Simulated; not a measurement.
# TaO2 monolayer (2H): from the cell to its phonons

Wanted: phonon frequencies of TaO2 monolayer (2H) and what follows from them.

Main program and level: unnamed code; DFT PBE, scalar-relativistic, plane waves, PAW.

### 1. The starting structure

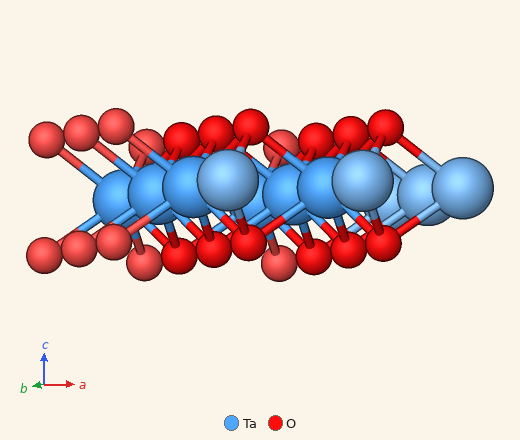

The starting structure, seen from a free direction (tantalum blue, oxygen red). 2×3×1 cells are drawn. Some periodic images of atoms are drawn too.

The cell holds 3 atoms: 1 Ta and 2 O. Its edges and angles: a = 2.960 Å, b = 2.960 Å, c = 20.000 Å, α = 90.0°, β = 90.0°, γ = 120.0°. Vacuum lies along c.

### 2. Rough relaxation

A rough relaxation comes first, because large forces or stress need no tight tolerances yet.

The program solves this slab on a cell height of its own, 28.7 Å, in place of the one typed.

input.yaml

```yaml
crystal:
  lattice:
    - [2.96, 0.0, 0.0]
    - [-1.48, 2.56344, 0.0]
    - [0.0, 0.0, 20.0]
  atoms:
    - { symbol: Ta, position: [0.333333, 0.666667, 0.5] }
    - { symbol: O, position: [0.666667, 0.333333, 0.56125] }
    - { symbol: O, position: [0.666667, 0.333333, 0.43875] }
  periodic: [true, true, false]
kpoints:
  mp_grid: { grid: [9, 9, 1] }
hamiltonian:
  xc: pbe
scf:
  occupations: { method: gaussian, width: 0.1 }
output:
  forces: true
  stress: true
  eigenvalues: true
relax:
  adjacent_minimum: "off"
  f_tol: 0.05
  max_steps: 80
  cell: { stress_2d_tol: 0.02 }
```

Launch:

```
> dft run input.yaml --threads 8 --pin off --max-ram 14336MiB --backend cpu --events-out ev --progress --plain --runs-dir out
```

Numbers of over 12 decimals in the logs are rounded to 6 here.

What it wrote:

```text
[...]
F+E_penalty+E_count = -11069.07782598 eV   max|allowed force component| = 1.513e-4 eV/Å   (the final SCF, on the basis selected at the relaxed cell)
  cell:  # Å, volume = 220.0487 Å³
    - [2.975453, 0.0, 0.0]
    - [-1.487727, 2.576818, 0.0]
    - [0.0, 0.0, 28.700000]
  atoms:
    - { symbol: Ta, position: [0.333333, 0.666667, 0.348432] }
    - { symbol: O, position: [0.666667, 0.333333, 0.389620] }
    - { symbol: O, position: [0.666667, 0.333333, 0.307245] }
[key lines of the parts left out:]
SCF converged after 6 iterations
Free energy (F): -11069.077826 eV
Fermi energy:    -6.785167 eV
P = ½ c Tr σ = 0.0020 N/m
```

Run time: 7.4 s. Hardware: 8 threads of Arm Neoverse V2, shared host; peak memory 0.54 GiB; 49 s of CPU time.

Step by step:

```
step  energy less that of the first step (eV)  largest force component (eV/Å)  volume (Å³)
   1                                   0.0000                          0.9634       217.77
   2                                   0.0039                          0.7598       225.38
   3                                  -0.0405                          0.0434       219.46
   4                                  -0.0404                          0.0081       219.99
  5*                                  -0.0422                          0.0079       219.99
   6                                  -0.0421                          0.0002       220.05
  7*                                  -0.0422                          0.0002       220.05
```

Relaxation steps marked * repeat the geometry before them on a plane-wave basis chosen anew for their cell, so energy and pressure can jump there.

Forces are held to the 12 operations that the run works with; a distortion that breaks them can't arise in this run.

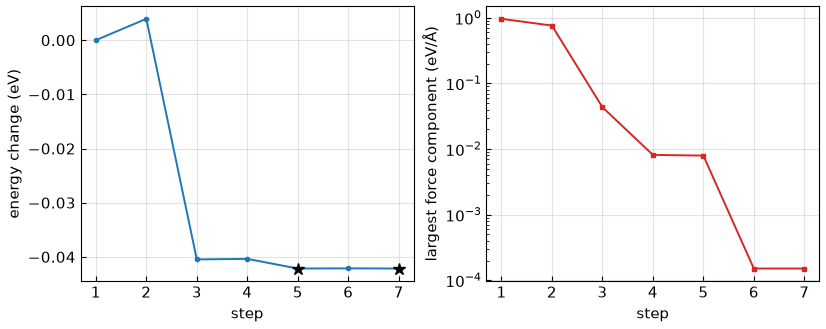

Energy and largest force along the relaxation. Stars mark steps on a basis chosen anew.

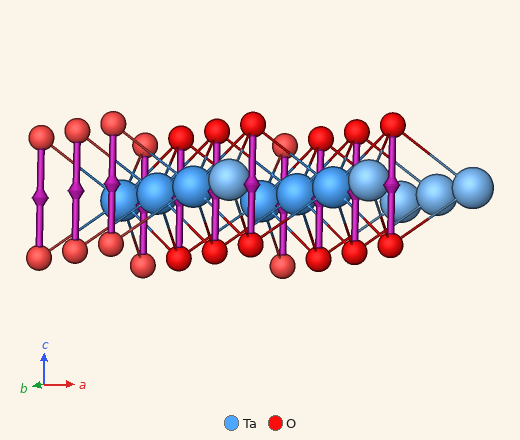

Displacements in the relaxation, exaggerated, measured against the changing cell; the longest in the cell stands for 0.04 Å. 2×3×1 cells are drawn. Some periodic images of atoms are drawn too.

```csv
cell as run,before,after,change
a (Å),2.960,2.975,+0.5 %
b (Å),2.960,2.975,+0.5 %
```

The atoms that moved most (Å, along periodic axes as changes of fractional coordinates times the final cell, across vacuum about the mean position):

| atom | dx | dy | dz | length |
| --- | --- | --- | --- | --- |
| O3 | 0.000 | 0.000 | 0.043 | 0.043 |
| O2 | 0.000 | 0.000 | -0.043 | 0.043 |

The relaxed structure:

```cif
data_structure
_symmetry_space_group_name_H-M 'P 1'
_symmetry_Int_Tables_number 1
_cell_length_a 2.9755
_cell_length_b 2.9755
_cell_length_c 28.7000
_cell_angle_alpha 90.000
_cell_angle_beta 90.000
_cell_angle_gamma 120.000
_cell_volume 220.05
loop_
_atom_site_label
_atom_site_type_symbol
_atom_site_fract_x
_atom_site_fract_y
_atom_site_fract_z
_atom_site_occupancy
Ta1 Ta 0.33333 0.66667 0.34843 1
O2 O 0.66667 0.33333 0.38962 1
O3 O 0.66667 0.33333 0.30724 1
```

Numbers from this step:

| Quantity | Value |
| --- | --- |
| gap on the k-mesh | 0 eV |
| area per atom | 2.556 Å² |

The relaxation ends with a largest force component of 1.5e-4 eV/Å.

### 3. Relaxation

Harmonic phonons are second derivatives at a point where the forces vanish, and they are wanted at zero stress, so atoms and cell are relaxed first.

input.yaml

```yaml
crystal:
  lattice:
    - [2.9754534024, 0.0, 0.0]
    - [-1.4877267012, 2.5768182343, 0.0]
    - [0.0, 0.0, 28.7]
  atoms:
    - { symbol: Ta, position: [0.3333333333, 0.6666666667, 0.3484320557] }
    - { symbol: O, position: [0.6666666667, 0.3333333333, 0.3896195025] }
    - { symbol: O, position: [0.6666666667, 0.3333333333, 0.307244609] }
  periodic: [true, true, false]
kpoints:
  mp_grid: { grid: [18, 18, 1] }
hamiltonian:
  xc: pbe
scf:
  occupations: { method: gaussian, width: 0.1 }
output:
  forces: true
  stress: true
  eigenvalues: true
  write_density: true
  write_potential: true
  elf: true
  volumetric_format: npy
relax:
  adjacent_minimum: "off"
  f_tol: 0.005
  max_steps: 80
  cell: { stress_2d_tol: 0.02 }
```

What it wrote:

```text
[...]
Crystal: 3 atoms, lattice volume = 220.049 Å³
Basis set: ecut = 420 eV, 4187 PW (Γ), exchange–correlation on 40×40×384 points (8 copies of the dense FFT grid, shifted against one another)
Bands: 17, of which v1, the nominal top of the filled ones, is band 13 counted from 1 (12 counted from 0)
Symmetry: 12 space group operations
[...]
k-points: 37 of 324 (time reversal used)
[...]
SCF iter   1: F=—  HF=-11069.079073 eV  |F-HF|=—  |Δ(HF+E_count)|=         —  Δρ=2.82e-3  dr2=1.02e-2  ethr=1.77e-3  ⟨swp⟩=12.1  Hψ=5470  notcnv=0
[...]
SCF iter   8: F=-11069.081416 eV  HF=-11069.081415 eV  |F-HF|=1.06e-7  |Δ(HF+E_count)|=   5.37e-7  Δρ=2.27e-6  dr2=1.58e-8  ethr=4.00e-10  ⟨swp⟩=14.5  Hψ=5630  notcnv=0
SCF 1 converged in 8 iterations: F = -11069.081416 eV  dr2 = 1.58e-8
[...]
relax step   1: F+E_penalty+E_count = -11069.08141553 eV  Δ(F+E_penalty+E_count) = +0.000e0 eV  max|allowed force component| = 1.163e-2 eV/Å  Δτ_max = 0.0000 Å  P = +0.021 N/m  Ω = 220.049 Å³  fix = [c, alpha, beta]  reactions: c +0.000 N/m  (8 SCF iters, dr2 threshold 1.00e-7 eV, accepted)
Crystal: 3 atoms, lattice volume = 220.184 Å³
[...]
SCF iter   4: F=-11069.081320 eV  HF=-11069.081320 eV  |F-HF|=9.65e-8  |Δ(HF+E_count)|=   2.09e-7  Δρ=2.24e-6  dr2=7.31e-9  ethr=3.38e-11  ⟨swp⟩=18.1  Hψ=6717  notcnv=0
SCF 2 converged in 4 iterations: F = -11069.081320 eV  dr2 = 7.31e-9
relax step   2: F+E_penalty+E_count = -11069.08132000 eV  Δ(F+E_penalty+E_count) = +9.553e-5 eV  max|allowed force component| = 9.641e-3 eV/Å  Δτ_max = 0.0010 Å  P = -0.039 N/m  Ω = 220.184 Å³  energy of the carried Pulay correction = -9.492e-5 eV  fix = [c, alpha, beta]  (4 SCF iters, dr2 threshold 8.46e-9 eV, rejected (line search))
Crystal: 3 atoms, lattice volume = 220.105 Å³
[...]
SCF iter   7: F=-11069.081384 eV  HF=-11069.081384 eV  |F-HF|=8.37e-11  |Δ(HF+E_count)|=  3.38e-10  Δρ=3.23e-8  dr2=1.29e-12  ethr=1.00e-12  ⟨swp⟩=11.9  Hψ=4670  notcnv=0
SCF 3 converged in 7 iterations: F = -11069.081384 eV  dr2 = 1.29e-12
relax step   3: F+E_penalty+E_count = -11069.08138353 eV  Δ(F+E_penalty+E_count) = +3.200e-5 eV  max|allowed force component| = 5.059e-5 eV/Å  Δτ_max = 0.0005 Å  P = +0.000 N/m  Ω = 220.105 Å³  energy of the carried Pulay correction = -3.945e-5 eV  fix = [c, alpha, beta]  reactions: c +0.000 N/m  (7 SCF iters, accepted)
[...]
SCF iter   6: F=-11069.081434 eV  HF=-11069.081434 eV  |F-HF|=1.09e-11  |Δ(HF+E_count)|=  3.46e-11  Δρ=2.38e-8  dr2=1.15e-12  ethr=1.00e-12  ⟨swp⟩=13.7  Hψ=5235  notcnv=0
SCF 4 converged in 6 iterations: F = -11069.081434 eV  dr2 = 1.15e-12
relax step   4: F+E_penalty+E_count = -11069.08143353 eV  Δ(F+E_penalty+E_count) = -5.000e-5 eV  max|allowed force component| = 5.354e-5 eV/Å  Δτ_max = 0.0000 Å  P = +0.001 N/m  Ω = 220.105 Å³  fix = [c, alpha, beta]  reactions: c +0.000 N/m  stress off target by 1.40e-3 N/m on what of the cell is left free  SCF on the basis re-selected at this cell (its energy is not comparable with the rows above)  (6 SCF iters)
[...]
WARN: The output density's exchange-correlation potential varies sharply where the density is thin. Do not read a vacuum level from v_tot or v_xc, or from such a field of the output density. On a cell that repeats whose density bears no net charge and no dipole along the vacuum's axis use v_es (v_loc + v_h of the components); under efield.dipole_correction with no amplitude use v_es + v_field, which holds any externa [...]
SCF converged after 6 iterations
Free energy (F): -11069.081434 eV
[...]
Internal energy: -11069.064008 eV  (E = F + TS)
E sigma→0 (E₀):  -11069.072721 eV
Entropy (-TS):   -0.017426 eV (-5.809 meV/atom)
Fermi energy:    -6.786533 eV
[...]
--- Forces (eV/Å), atoms counted from 1 ---
  atom   1  Ta    -0.00000000     0.00000000    -0.00000000
  atom   2  O     -0.00000000     0.00000000     0.00005354
  atom   3  O     -0.00000000     0.00000000    -0.00005354
  max |Σ_I F_I| component: 7.03e-16 eV/Å
--- 2D stress c σ (N/m, compression-positive) ---
        0.001399      -0.000000       0.000000
       -0.000000       0.001399       0.000000
        0.000000       0.000000       0.000000
  P = ½ c Tr σ = 0.0014 N/m
--- Band table (eV; the first three rows and the last of 37) ---
  k-point 0: bands = [... 9 lower, -10.3993, -10.3993, -9.0347, -4.9580, -3.3753, -2.9582, -2.9582, -2.2475]
  k-point 1: bands = [... 9 lower, -10.4718, -10.4487, -8.9904, -5.0225, -3.3079, -2.9429, -2.8228, -2.3442]
  k-point 2: bands = [... 9 lower, -10.6528, -10.5865, -8.9002, -5.3012, -2.8927, -2.8845, -2.5859, -2.5291]
  k-point 36: bands = [... 9 lower, -11.3246, -10.1397, -9.1937, -6.8170, -4.0730, -1.1361, -0.3015, 0.0710]
--- Relaxed structure (3 steps of the walk, 2 accepted, 1 SCFs on fresh bases) ---
[...]
cell:  # Å, volume = 220.1047 Å³
    - [2.975832, 0, 0]
    - [-1.487916, 2.577146, 0]
    - [0, 0, 28.7]
  atoms:
    - { symbol: Ta, position: [0.333333, 0.666667, 0.348432] }
    - { symbol: O, position: [0.666667, 0.333333, 0.389601] }
    - { symbol: O, position: [0.666667, 0.333333, 0.307263] }
```

Wall time 11 s (8 threads); peak memory 0.61 GiB; 78 s of CPU time.

Little changed from the start: no atom moved by 0.005 Å and no cell edge by 0.1 %.

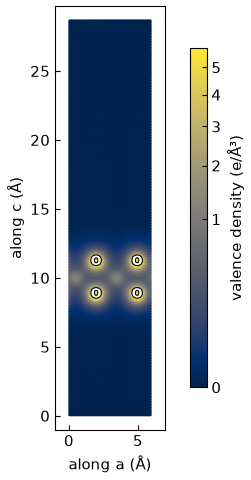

Valence density in the ac plane at fractional y = 0.333, with atoms of O within 0.2 Å of it. It is the smooth field of the valence electrons, not physical close to the nuclei. The colour scale is stretched toward low values.

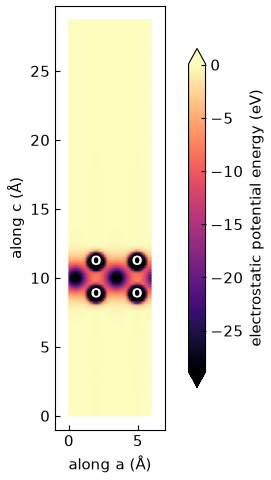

Electrostatic potential energy in the ac plane at fractional y = 0.333, with atoms of O within 0.2 Å of it. With pseudopotentials it is smooth inside the atoms' cores, unlike the true potential.

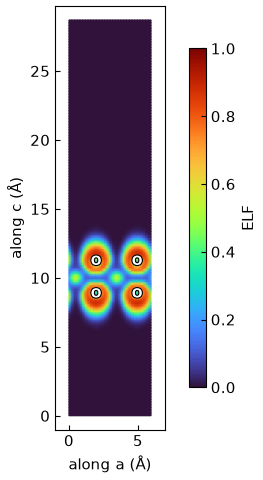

ELF in the ac plane at fractional y = 0.333, with atoms of O within 0.2 Å of it. It is the smooth field of the valence electrons, not physical close to the nuclei.

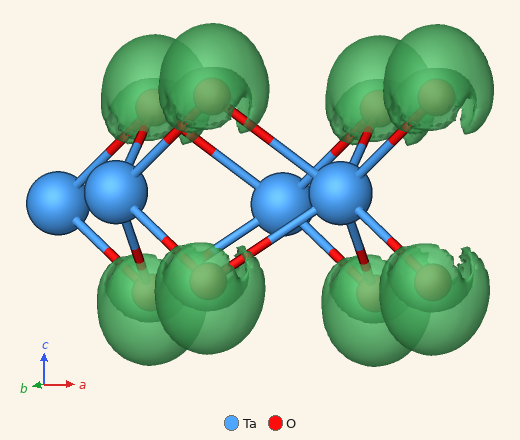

Surface of ELF = 0.8. 2×2×1 cells are drawn.

### 4. Tight relaxation

Phonons need a cell at rest on their own settings, so the relaxation is repeated with tight tolerances on forces and stress on the k mesh and occupations of the first response run.

input.yaml, the sections that differ from step 3:

```yaml
crystal:
  lattice:
    - [2.9758321477, 0.0, 0.0]
    - [-1.4879160739, 2.5771462373, 0.0]
    - [0.0, 0.0, 28.7]
  atoms:
    - { symbol: Ta, position: [0.3333333333, 0.6666666667, 0.3484320557] }
    - { symbol: O, position: [0.6666666667, 0.3333333333, 0.3896009517] }
    - { symbol: O, position: [0.6666666667, 0.3333333333, 0.3072631597] }
  periodic: [true, true, false]
scf:
  occupations: { method: methfessel_paxton, width: 0.15 }
relax:
  adjacent_minimum: "off"
  f_tol: 0.001
  max_steps: 60
  cell: { stress_2d_tol: 0.002 }
# kpoints, hamiltonian, output: as in step 3
```

What it wrote:

```text
[...]
Crystal: 3 atoms, lattice volume = 220.105 Å³
Basis set: ecut = 420 eV, 4187 PW (Γ), exchange–correlation on 40×40×384 points (8 copies of the dense FFT grid, shifted against one another)
Bands: 17, of which v1, the nominal top of the filled ones, is band 13 counted from 1 (12 counted from 0)
Symmetry: 12 space group operations
[...]
--- Relaxed structure (3 steps of the walk, 3 accepted, 1 SCFs on fresh bases) ---
[...]
cell:  # Å, volume = 220.1187 Å³
    - [2.975926, 2.886834899074519e-11, 0.0]
    - [-1.487963, 2.577228, 0.0]
    - [0.0, 0.0, 28.7]
  atoms:
    - { symbol: Ta, position: [0.333333, 0.666667, 0.3484320557] }
    - { symbol: O, position: [0.666667, 0.333333, 0.389587] }
    - { symbol: O, position: [0.666667, 0.333333, 0.307278] }
[key lines of the parts left out:]
SCF converged after 7 iterations
Free energy (F): -11069.074211 eV
Fermi energy:    -6.784606 eV
P = ½ c Tr σ = 0.0013 N/m
```

Elapsed: 11 s, on 8 threads; peak memory 0.61 GiB.

Little changed from the start: no atom moved by 0.005 Å and no cell edge by 0.1 %.

This step gave:

```yaml
area_per_atom: 2.557 Å²
```

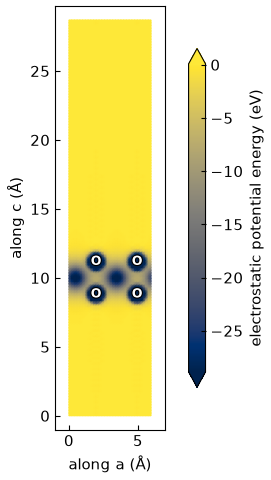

Electrostatic potential energy in the ac plane at fractional y = 0.333, with atoms of O within 0.2 Å of it. With pseudopotentials it is smooth inside the atoms' cores, unlike the true potential.

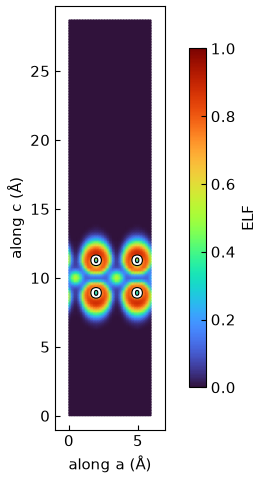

ELF in the ac plane at fractional y = 0.333, with atoms of O within 0.2 Å of it. It is the smooth field of the valence electrons, not physical close to the nuclei.

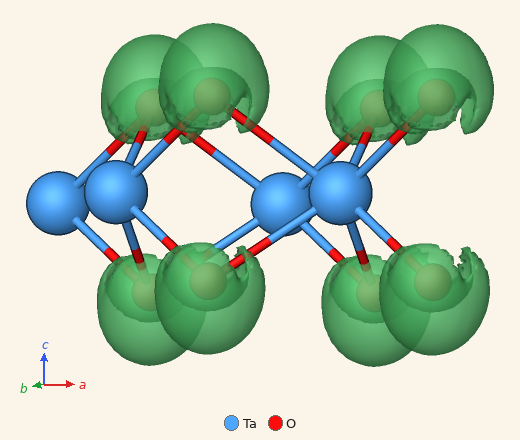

Surface of ELF = 0.8. 2×2×1 cells are drawn.

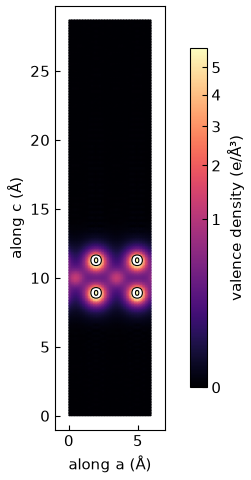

Valence density in the ac plane at fractional y = 0.333, with atoms of O within 0.2 Å of it. It is the smooth field of the valence electrons, not physical close to the nuclei. The colour scale is stretched toward low values.

The largest force component left is 0.12 meV/Å, within the tolerances set.

(Continued in part 2 of 2.)

[Logs are printed without paths, hosts, clocks, repeated set-up lines and the standing remarks that a program may print on its own settings, such as how far it seeks lower states.]

[Hosts, paths, dates, database ids (printed as entryN), source tags and the programs' standing remarks are cut or masked in the printed files.]
